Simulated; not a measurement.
# Emission and its phonon sideband, S = 8.5

A model of a colour centre with displaced harmonic modes; the modes are chosen for illustration and stand for no material. The left panel shows six vibrations and how strongly an electronic transition excites each, the right one the spectrum that follows, at 4 K and 300 K. The transition without any vibration lies at 2.828 eV (dashed).

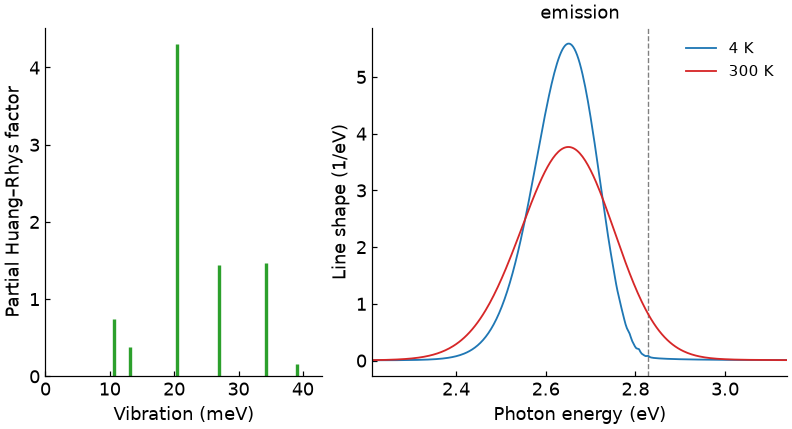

The Huang–Rhys factors add up to 8.48, the mean number of quanta that the transition leaves behind at low temperature. The mode at 20.5 meV carries the largest part of the relaxation energy, which is 0.20 eV in all. At absolute zero the zero-phonon line has a share exp(−8.48) = 0.00021 of the line shape, before the factor of the photon energy that emission and absorption add, so the spectrum is all sideband. From 4 K to 300 K the emission's width at half height goes from 165 to 243 meV.

Values given without a source come from calculations.

The run (sum-sidebands (post-processing)) took 2.8 s on 1 thread of Arm Neoverse N1, shared host.
